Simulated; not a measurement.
**Molecular dynamics, with input and output: GaH2Cl (part 1 of 4)**

The run: molecular dynamics of GaH2Cl. Method and program: RKS PBE/def2-SVP.

It belongs to a series of runs on one base structure; here: dynamics from the highest image of the converged band. Figures and captions count atoms from 1; the log counts them from 0 in places.

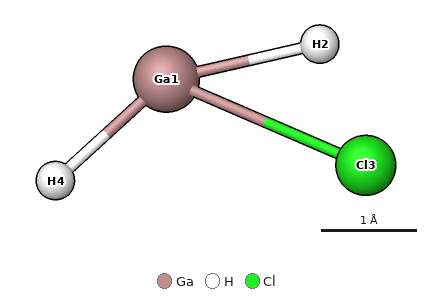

*The input geometry (ball-and-stick view, seen at a tilt; atoms are numbered from 1 in the order of the input). Sticks mark near contacts.*

Bond lengths as drawn: Cl–Ga 2.60 Å and Ga–H 1.61 to 1.68 Å.

Input
```yaml
crystal:
  periodic: [false, false, false]
  atoms:
    - { symbol: Ga, position_ang: [-0.36234, 0.0, 0.498323] }
    - { symbol: H, position_ang: [1.050114, 0.0, 1.408527] }
    - { symbol: Cl, position_ang: [2.221491, 0.0, 0.224112] }
    - { symbol: H, position_ang: [-0.951565, 0.0, -1.000761] }
basis:
  gaussian: { orbitals: def2-SVP }
hamiltonian:
  xc: pbe
md:
  timestep: 0.5
  n_steps: 200
  ensemble: nve
  temperature: 300.0
  initial_velocities: maxwell_boltzmann
  seed: 9060
```

Machine: 1 thread of Arm Neoverse V1, 24 GiB of memory available, shared host.

Launched with:
```bash
dft run input.yaml --threads 1 --pin off --max-ram 2048MiB --backend cpu --events-out ev --progress --plain --runs-dir out
```

What the program printed
```
Engine: dft, aarch64-unknown-linux-gnu
Functional definition: PBE
  parameter kappa = 0.804
  parameter beta = 0.06672455060314922
  exchange = pbe_x(kappa = kappa, mu = beta*pi^2/3)
  correlation = pbe_c(beta = beta)
666 factors; their error is unknown
mean field evaluation 1: about -64906.6609 eV, gradient 3.0e1 eV
mean field evaluation 2: about -64896.7075 eV, gradient 6.7e1 eV
mean field evaluation 4: about -64908.2016 eV, gradient 5.2e0 eV
mean field evaluation 8: about -64908.3100 eV, gradient 9.8e-2 eV
mean field evaluation 16: about -64908.2762 eV, gradient 5.6e-5 eV
mean field -64908.27623657 eV, -2385.3351552843 hartree, gradient 5.6e-5 eV, S^2 0.000000; 0 other end points of the search recorded, 0 dependent functions left out
the calculation of the forces begins
reference -64908.27626752 eV, -2385.3351564216 hartree; 25, 25 occupied and 35, 35 virtual orbitals, 666 factors
md step     0: t =     0.00 fs  T =   300.0 K  F+E_penalty+E_count = -64908.27623657 eV  E_kin = 0.077556 eV  conserved = -64908.19868058 eV  (26 SCF iters)
these checks for a lower state are left out or cut short: starts, cluster_reference, orbital_swaps, neighbouring_geometries, increment
666 factors; their error is unknown
mean field -64908.27501618 eV, -2385.3351104357 hartree, gradient 5.5e-5 eV, S^2 0.000000; 0 other end points of the search recorded, 0 dependent functions left out
the calculation of the forces begins
reference -64908.27504716 eV, -2385.3351115741 hartree; 25, 25 occupied and 35, 35 virtual orbitals, 666 factors
md step     1: t =     0.50 fs  T =   295.3 K  F+E_penalty+E_count = -64908.27501618 eV  E_kin = 0.076351 eV  conserved = -64908.19866517 eV  (25 SCF iters)
[... from here on the SCF iterations and repeated set-up lines of each step are left out, up to the last step ...]
md step     2: t =     1.00 fs  T =   283.1 K  F+E_penalty+E_count = -64908.27182147 eV  E_kin = 0.073179 eV  conserved = -64908.19864198 eV  (25 SCF iters)
md step     3: t =     1.50 fs  T =   264.5 K  F+E_penalty+E_count = -64908.26698754 eV  E_kin = 0.068374 eV  conserved = -64908.19861346 eV  (25 SCF iters)
md step     4: t =     2.00 fs  T =   241.2 K  F+E_penalty+E_count = -64908.26093865 eV  E_kin = 0.062356 eV  conserved = -64908.19858268 eV  (25 SCF iters)
md step     5: t =     2.50 fs  T =   215.1 K  F+E_penalty+E_count = -64908.25414610 eV  E_kin = 0.055595 eV  conserved = -64908.19855132 eV  (25 SCF iters)
md step     6: t =     3.00 fs  T =   187.9 K  F+E_penalty+E_count = -64908.24709338 eV  E_kin = 0.048572 eV  conserved = -64908.19852171 eV  (25 SCF iters)
md step     7: t =     3.50 fs  T =   161.5 K  F+E_penalty+E_count = -64908.24024237 eV  E_kin = 0.041747 eV  conserved = -64908.19849524 eV  (25 SCF iters)
md step     8: t =     4.00 fs  T =   137.5 K  F+E_penalty+E_count = -64908.23400781 eV  E_kin = 0.035535 eV  conserved = -64908.19847323 eV  (25 SCF iters)
md step     9: t =     4.50 fs  T =   117.1 K  F+E_penalty+E_count = -64908.22873658 eV  E_kin = 0.030280 eV  conserved = -64908.19845647 eV  (25 SCF iters)
md step    10: t =     5.00 fs  T =   101.5 K  F+E_penalty+E_count = -64908.22469380 eV  E_kin = 0.026248 eV  conserved = -64908.19844548 eV  (22 SCF iters)
md step    11: t =     5.50 fs  T =    91.3 K  F+E_penalty+E_count = -64908.22205447 eV  E_kin = 0.023614 eV  conserved = -64908.19844036 eV  (22 SCF iters)
md step    12: t =     6.00 fs  T =    86.9 K  F+E_penalty+E_count = -64908.22090041 eV  E_kin = 0.022459 eV  conserved = -64908.19844104 eV  (19 SCF iters)
md step    13: t =     6.50 fs  T =    88.1 K  F+E_penalty+E_count = -64908.22122174 eV  E_kin = 0.022775 eV  conserved = -64908.19844716 eV  (20 SCF iters)
md step    14: t =     7.00 fs  T =    94.6 K  F+E_penalty+E_count = -64908.22292200 eV  E_kin = 0.024464 eV  conserved = -64908.19845816 eV  (22 SCF iters)
md step    15: t =     7.50 fs  T =   105.8 K  F+E_penalty+E_count = -64908.22582742 eV  E_kin = 0.027353 eV  conserved = -64908.19847445 eV  (26 SCF iters)
md step    16: t =     8.00 fs  T =   120.7 K  F+E_penalty+E_count = -64908.22969345 eV  E_kin = 0.031200 eV  conserved = -64908.19849317 eV  (26 SCF iters)
md step    17: t =     8.50 fs  T =   138.1 K  F+E_penalty+E_count = -64908.23422396 eV  E_kin = 0.035709 eV  conserved = -64908.19851467 eV  (26 SCF iters)
md step    18: t =     9.00 fs  T =   156.8 K  F+E_penalty+E_count = -64908.23908110 eV  E_kin = 0.040544 eV  conserved = -64908.19853759 eV  (26 SCF iters)
md step    19: t =     9.50 fs  T =   175.4 K  F+E_penalty+E_count = -64908.24390392 eV  E_kin = 0.045343 eV  conserved = -64908.19856101 eV  (25 SCF iters)
md step    20: t =    10.00 fs  T =   192.4 K  F+E_penalty+E_count = -64908.24832605 eV  E_kin = 0.049742 eV  conserved = -64908.19858357 eV  (25 SCF iters)
md step    21: t =    10.50 fs  T =   206.5 K  F+E_penalty+E_count = -64908.25199652 eV  E_kin = 0.053392 eV  conserved = -64908.19860414 eV  (25 SCF iters)
md step    22: t =    11.00 fs  T =   216.5 K  F+E_penalty+E_count = -64908.25460056 eV  E_kin = 0.055980 eV  conserved = -64908.19862104 eV  (25 SCF iters)
md step    23: t =    11.50 fs  T =   221.5 K  F+E_penalty+E_count = -64908.25588299 eV  E_kin = 0.057250 eV  conserved = -64908.19863324 eV  (25 SCF iters)
md step    24: t =    12.00 fs  T =   220.6 K  F+E_penalty+E_count = -64908.25566897 eV  E_kin = 0.057030 eV  conserved = -64908.19863946 eV  (25 SCF iters)
md step    25: t =    12.50 fs  T =   213.7 K  F+E_penalty+E_count = -64908.25388368 eV  E_kin = 0.055245 eV  conserved = -64908.19863835 eV  (26 SCF iters)
md step    26: t =    13.00 fs  T =   200.9 K  F+E_penalty+E_count = -64908.25056836 eV  E_kin = 0.051939 eV  conserved = -64908.19862946 eV  (25 SCF iters)
md step    27: t =    13.50 fs  T =   182.9 K  F+E_penalty+E_count = -64908.24588847 eV  E_kin = 0.047276 eV  conserved = -64908.19861284 eV  (25 SCF iters)
md step    28: t =    14.00 fs  T =   160.7 K  F+E_penalty+E_count = -64908.24013254 eV  E_kin = 0.041544 eV  conserved = -64908.19858871 eV  (25 SCF iters)
md step    29: t =    14.50 fs  T =   135.9 K  F+E_penalty+E_count = -64908.23370196 eV  E_kin = 0.035143 eV  conserved = -64908.19855909 eV  (25 SCF iters)
md step    30: t =    15.00 fs  T =   110.5 K  F+E_penalty+E_count = -64908.22708435 eV  E_kin = 0.028559 eV  conserved = -64908.19852558 eV  (25 SCF iters)
md step    31: t =    15.50 fs  T =    86.4 K  F+E_penalty+E_count = -64908.22081957 eV  E_kin = 0.022328 eV  conserved = -64908.19849203 eV  (26 SCF iters)
md step    32: t =    16.00 fs  T =    65.7 K  F+E_penalty+E_count = -64908.21544863 eV  E_kin = 0.016988 eV  conserved = -64908.19846039 eV  (26 SCF iters)
md step    33: t =    16.50 fs  T =    50.4 K  F+E_penalty+E_count = -64908.21146663 eV  E_kin = 0.013030 eV  conserved = -64908.19843621 eV  (26 SCF iters)
md step    34: t =    17.00 fs  T =    41.9 K  F+E_penalty+E_count = -64908.20926261 eV  E_kin = 0.010842 eV  conserved = -64908.19842101 eV  (26 SCF iters)
md step    35: t =    17.50 fs  T =    41.2 K  F+E_penalty+E_count = -64908.20907957 eV  E_kin = 0.010663 eV  conserved = -64908.19841696 eV  (21 SCF iters)
md step    36: t =    18.00 fs  T =    48.6 K  F+E_penalty+E_count = -64908.21098198 eV  E_kin = 0.012558 eV  conserved = -64908.19842392 eV  (25 SCF iters)
md step    37: t =    18.50 fs  T =    63.5 K  F+E_penalty+E_count = -64908.21484987 eV  E_kin = 0.016407 eV  conserved = -64908.19844255 eV  (25 SCF iters)
md step    38: t =    19.00 fs  T =    84.8 K  F+E_penalty+E_count = -64908.22038795 eV  E_kin = 0.021918 eV  conserved = -64908.19846987 eV  (25 SCF iters)
md step    39: t =    19.50 fs  T =   110.9 K  F+E_penalty+E_count = -64908.22716339 eV  E_kin = 0.028661 eV  conserved = -64908.19850266 eV  (25 SCF iters)
md step    40: t =    20.00 fs  T =   139.7 K  F+E_penalty+E_count = -64908.23465666 eV  E_kin = 0.036118 eV  conserved = -64908.19853819 eV  (25 SCF iters)
md step    41: t =    20.50 fs  T =   169.2 K  F+E_penalty+E_count = -64908.24231605 eV  E_kin = 0.043745 eV  conserved = -64908.19857069 eV  (24 SCF iters)
md step    42: t =    21.00 fs  T =   197.4 K  F+E_penalty+E_count = -64908.24962204 eV  E_kin = 0.051024 eV  conserved = -64908.19859803 eV  (25 SCF iters)
md step    43: t =    21.50 fs  T =   222.5 K  F+E_penalty+E_count = -64908.25613293 eV  E_kin = 0.057515 eV  conserved = -64908.19861791 eV  (25 SCF iters)
md step    44: t =    22.00 fs  T =   243.3 K  F+E_penalty+E_count = -64908.26152277 eV  E_kin = 0.062894 eV  conserved = -64908.19862898 eV  (25 SCF iters)
md step    45: t =    22.50 fs  T =   259.1 K  F+E_penalty+E_count = -64908.26560279 eV  E_kin = 0.066972 eV  conserved = -64908.19863086 eV  (25 SCF iters)
md step    46: t =    23.00 fs  T =   269.6 K  F+E_penalty+E_count = -64908.26832771 eV  E_kin = 0.069704 eV  conserved = -64908.19862418 eV  (25 SCF iters)
md step    47: t =    23.50 fs  T =   275.3 K  F+E_penalty+E_count = -64908.26978868 eV  E_kin = 0.071179 eV  conserved = -64908.19860993 eV  (24 SCF iters)
md step    48: t =    24.00 fs  T =   277.0 K  F+E_penalty+E_count = -64908.27019768 eV  E_kin = 0.071608 eV  conserved = -64908.19858954 eV  (24 SCF iters)
md step    49: t =    24.50 fs  T =   275.8 K  F+E_penalty+E_count = -64908.26986589 eV  E_kin = 0.071301 eV  conserved = -64908.19856440 eV  (24 SCF iters)
md step    50: t =    25.00 fs  T =   273.3 K  F+E_penalty+E_count = -64908.26918082 eV  E_kin = 0.070645 eV  conserved = -64908.19853626 eV  (24 SCF iters)
md step    51: t =    25.50 fs  T =   271.1 K  F+E_penalty+E_count = -64908.26858240 eV  E_kin = 0.070076 eV  conserved = -64908.19850626 eV  (24 SCF iters)
md step    52: t =    26.00 fs  T =   271.0 K  F+E_penalty+E_count = -64908.26854236 eV  E_kin = 0.070067 eV  conserved = -64908.19847565 eV  (24 SCF iters)
md step    53: t =    26.50 fs  T =   275.0 K  F+E_penalty+E_count = -64908.26954497 eV  E_kin = 0.071100 eV  conserved = -64908.19844545 eV  (24 SCF iters)
md step    54: t =    27.00 fs  T =   284.9 K  F+E_penalty+E_count = -64908.27207001 eV  E_kin = 0.073653 eV  conserved = -64908.19841666 eV  (24 SCF iters)
md step    55: t =    27.50 fs  T =   302.4 K  F+E_penalty+E_count = -64908.27657703 eV  E_kin = 0.078187 eV  conserved = -64908.19839023 eV  (24 SCF iters)
md step    56: t =    28.00 fs  T =   329.3 K  F+E_penalty+E_count = -64908.28349011 eV  E_kin = 0.085123 eV  conserved = -64908.19836722 eV  (24 SCF iters)
md step    57: t =    28.50 fs  T =   366.8 K  F+E_penalty+E_count = -64908.29318184 eV  E_kin = 0.094833 eV  conserved = -64908.19834842 eV  (25 SCF iters)
md step    58: t =    29.00 fs  T =   416.3 K  F+E_penalty+E_count = -64908.30595791 eV  E_kin = 0.107623 eV  conserved = -64908.19833527 eV  (24 SCF iters)
md step    59: t =    29.50 fs  T =   478.5 K  F+E_penalty+E_count = -64908.32203934 eV  E_kin = 0.123711 eV  conserved = -64908.19832874 eV  (24 SCF iters)
md step    60: t =    30.00 fs  T =   554.0 K  F+E_penalty+E_count = -64908.34154806 eV  E_kin = 0.143217 eV  conserved = -64908.19833086 eV  (24 SCF iters)
md step    61: t =    30.50 fs  T =   642.7 K  F+E_penalty+E_count = -64908.36448931 eV  E_kin = 0.166149 eV  conserved = -64908.19834024 eV  (26 SCF iters)
md step    62: t =    31.00 fs  T =   744.2 K  F+E_penalty+E_count = -64908.39075077 eV  E_kin = 0.192393 eV  conserved = -64908.19835763 eV  (24 SCF iters)
md step    63: t =    31.50 fs  T =   857.7 K  F+E_penalty+E_count = -64908.42010323 eV  E_kin = 0.221722 eV  conserved = -64908.19838080 eV  (24 SCF iters)
md step    64: t =    32.00 fs  T =   981.8 K  F+E_penalty+E_count = -64908.45222952 eV  E_kin = 0.253821 eV  conserved = -64908.19840803 eV  (24 SCF iters)
md step    65: t =    32.50 fs  T =  1115.3 K  F+E_penalty+E_count = -64908.48677134 eV  E_kin = 0.288339 eV  conserved = -64908.19843227 eV  (24 SCF iters)
md step    66: t =    33.00 fs  T =  1257.1 K  F+E_penalty+E_count = -64908.52342118 eV  E_kin = 0.324973 eV  conserved = -64908.19844778 eV  (24 SCF iters)
md step    67: t =    33.50 fs  T =  1406.4 K  F+E_penalty+E_count = -64908.56202997 eV  E_kin = 0.363585 eV  conserved = -64908.19844482 eV  (24 SCF iters)
md step    68: t =    34.00 fs  T =  1564.0 K  F+E_penalty+E_count = -64908.60273783 eV  E_kin = 0.404322 eV  conserved = -64908.19841545 eV  (24 SCF iters)
md step    69: t =    34.50 fs  T =  1731.9 K  F+E_penalty+E_count = -64908.64608494 eV  E_kin = 0.447729 eV  conserved = -64908.19835625 eV  (24 SCF iters)
md step    70: t =    35.00 fs  T =  1913.9 K  F+E_penalty+E_count = -64908.69305526 eV  E_kin = 0.494783 eV  conserved = -64908.19827267 eV  (24 SCF iters)
md step    71: t =    35.50 fs  T =  2115.1 K  F+E_penalty+E_count = -64908.74498846 eV  E_kin = 0.546807 eV  conserved = -64908.19818173 eV  (24 SCF iters)
md step    72: t =    36.00 fs  T =  2341.1 K  F+E_penalty+E_count = -64908.80332538 eV  E_kin = 0.605213 eV  conserved = -64908.19811207 eV  (24 SCF iters)
md step    73: t =    36.50 fs  T =  2595.9 K  F+E_penalty+E_count = -64908.86920226 eV  E_kin = 0.671104 eV  conserved = -64908.19809787 eV  (23 SCF iters)
md step    74: t =    37.00 fs  T =  2881.1 K  F+E_penalty+E_count = -64908.94298148 eV  E_kin = 0.744815 eV  conserved = -64908.19816621 eV  (23 SCF iters)
md step    75: t =    37.50 fs  T =  3193.4 K  F+E_penalty+E_count = -64909.02388375 eV  E_kin = 0.825557 eV  conserved = -64908.19832640 eV  (23 SCF iters)
md step    76: t =    38.00 fs  T =  3525.1 K  F+E_penalty+E_count = -64909.10987443 eV  E_kin = 0.911308 eV  conserved = -64908.19856624 eV  (23 SCF iters)
md step    77: t =    38.50 fs  T =  3864.3 K  F+E_penalty+E_count = -64909.19786065 eV  E_kin = 0.999008 eV  conserved = -64908.19885217 eV  (23 SCF iters)
md step    78: t =    39.00 fs  T =  4197.1 K  F+E_penalty+E_count = -64909.28416677 eV  E_kin = 1.085025 eV  conserved = -64908.19914148 eV  (23 SCF iters)
md step    79: t =    39.50 fs  T =  4509.2 K  F+E_penalty+E_count = -64909.36512601 eV  E_kin = 1.165729 eV  conserved = -64908.19939737 eV  (23 SCF iters)
md step    80: t =    40.00 fs  T =  4788.8 K  F+E_penalty+E_count = -64909.43760096 eV  E_kin = 1.238008 eV  conserved = -64908.19959270 eV  (23 SCF iters)
md step    81: t =    40.50 fs  T =  5027.1 K  F+E_penalty+E_count = -64909.49932445 eV  E_kin = 1.299604 eV  conserved = -64908.19972041 eV  (23 SCF iters)
md step    82: t =    41.00 fs  T =  5218.9 K  F+E_penalty+E_count = -64909.54898750 eV  E_kin = 1.349203 eV  conserved = -64908.19978481 eV  (23 SCF iters)
md step    83: t =    41.50 fs  T =  5362.7 K  F+E_penalty+E_count = -64909.58615892 eV  E_kin = 1.386364 eV  conserved = -64908.19979465 eV  (24 SCF iters)
md step    84: t =    42.00 fs  T =  5459.4 K  F+E_penalty+E_count = -64909.61112109 eV  E_kin = 1.411357 eV  conserved = -64908.19976374 eV  (25 SCF iters)
md step    85: t =    42.50 fs  T =  5512.0 K  F+E_penalty+E_count = -64909.62467174 eV  E_kin = 1.424968 eV  conserved = -64908.19970414 eV  (23 SCF iters)
md step    86: t =    43.00 fs  T =  5525.0 K  F+E_penalty+E_count = -64909.62795408 eV  E_kin = 1.428328 eV  conserved = -64908.19962604 eV  (23 SCF iters)
md step    87: t =    43.50 fs  T =  5503.6 K  F+E_penalty+E_count = -64909.62233126 eV  E_kin = 1.422797 eV  conserved = -64908.19953463 eV  (23 SCF iters)
md step    88: t =    44.00 fs  T =  5453.6 K  F+E_penalty+E_count = -64909.60931165 eV  E_kin = 1.409877 eV  conserved = -64908.19943436 eV  (23 SCF iters)
md step    89: t =    44.50 fs  T =  5381.3 K  F+E_penalty+E_count = -64909.59049206 eV  E_kin = 1.391162 eV  conserved = -64908.19933006 eV  (23 SCF iters)
md step    90: t =    45.00 fs  T =  5292.7 K  F+E_penalty+E_count = -64909.56750236 eV  E_kin = 1.368277 eV  conserved = -64908.19922567 eV  (24 SCF iters)
md step    91: t =    45.50 fs  T =  5194.3 K  F+E_penalty+E_count = -64909.54195294 eV  E_kin = 1.342828 eV  conserved = -64908.19912527 eV  (24 SCF iters)
md step    92: t =    46.00 fs  T =  5091.9 K  F+E_penalty+E_count = -64909.51538095 eV  E_kin = 1.316349 eV  conserved = -64908.19903199 eV  (24 SCF iters)
md step    93: t =    46.50 fs  T =  4990.9 K  F+E_penalty+E_count = -64909.48920036 eV  E_kin = 1.290249 eV  conserved = -64908.19895149 eV  (24 SCF iters)
md step    94: t =    47.00 fs  T =  4896.2 K  F+E_penalty+E_count = -64909.46464555 eV  E_kin = 1.265762 eV  conserved = -64908.19888373 eV  (24 SCF iters)
md step    95: t =    47.50 fs  T =  4811.6 K  F+E_penalty+E_count = -64909.44273925 eV  E_kin = 1.243907 eV  conserved = -64908.19883254 eV  (24 SCF iters)
md step    96: t =    48.00 fs  T =  4740.3 K  F+E_penalty+E_count = -64909.42425269 eV  E_kin = 1.225454 eV  conserved = -64908.19879841 eV  (24 SCF iters)
md step    97: t =    48.50 fs  T =  4684.0 K  F+E_penalty+E_count = -64909.40968689 eV  E_kin = 1.210904 eV  conserved = -64908.19878284 eV  (24 SCF iters)
md step    98: t =    49.00 fs  T =  4643.6 K  F+E_penalty+E_count = -64909.39925355 eV  E_kin = 1.200467 eV  conserved = -64908.19878663 eV  (24 SCF iters)
md step    99: t =    49.50 fs  T =  4618.8 K  F+E_penalty+E_count = -64909.39286435 eV  E_kin = 1.194054 eV  conserved = -64908.19881012 eV  (24 SCF iters)
md step   100: t =    50.00 fs  T =  4608.1 K  F+E_penalty+E_count = -64909.39012682 eV  E_kin = 1.191274 eV  conserved = -64908.19885328 eV  (24 SCF iters)
md step   101: t =    50.50 fs  T =  4608.7 K  F+E_penalty+E_count = -64909.39034668 eV  E_kin = 1.191431 eV  conserved = -64908.19891542 eV  (24 SCF iters)
md step   102: t =    51.00 fs  T =  4616.8 K  F+E_penalty+E_count = -64909.39254083 eV  E_kin = 1.193545 eV  conserved = -64908.19899545 eV  (24 SCF iters)
md step   103: t =    51.50 fs  T =  4627.8 K  F+E_penalty+E_count = -64909.39546089 eV  E_kin = 1.196371 eV  conserved = -64908.19909029 eV  (24 SCF iters)
md step   104: t =    52.00 fs  T =  4635.8 K  F+E_penalty+E_count = -64909.39763595 eV  E_kin = 1.198439 eV  conserved = -64908.19919663 eV  (24 SCF iters)
md step   105: t =    52.50 fs  T =  4634.6 K  F+E_penalty+E_count = -64909.39743432 eV  E_kin = 1.198126 eV  conserved = -64908.19930788 eV  (24 SCF iters)
md step   106: t =    53.00 fs  T =  4617.6 K  F+E_penalty+E_count = -64909.39316310 eV  E_kin = 1.193747 eV  conserved = -64908.19941632 eV  (24 SCF iters)
md step   107: t =    53.50 fs  T =  4578.7 K  F+E_penalty+E_count = -64909.38319609 eV  E_kin = 1.183686 eV  conserved = -64908.19950982 eV  (24 SCF iters)
md step   108: t =    54.00 fs  T =  4512.5 K  F+E_penalty+E_count = -64909.36614574 eV  E_kin = 1.166568 eV  conserved = -64908.19957800 eV  (23 SCF iters)
md step   109: t =    54.50 fs  T =  4415.3 K  F+E_penalty+E_count = -64909.34105442 eV  E_kin = 1.141449 eV  conserved = -64908.19960574 eV  (22 SCF iters)
```

Cost: the PBE/def2-SVP dynamics run behind this (4 atoms in its input) took 3.3 min on one thread of Arm Neoverse V1. The machine was shared, and the program was a development build.
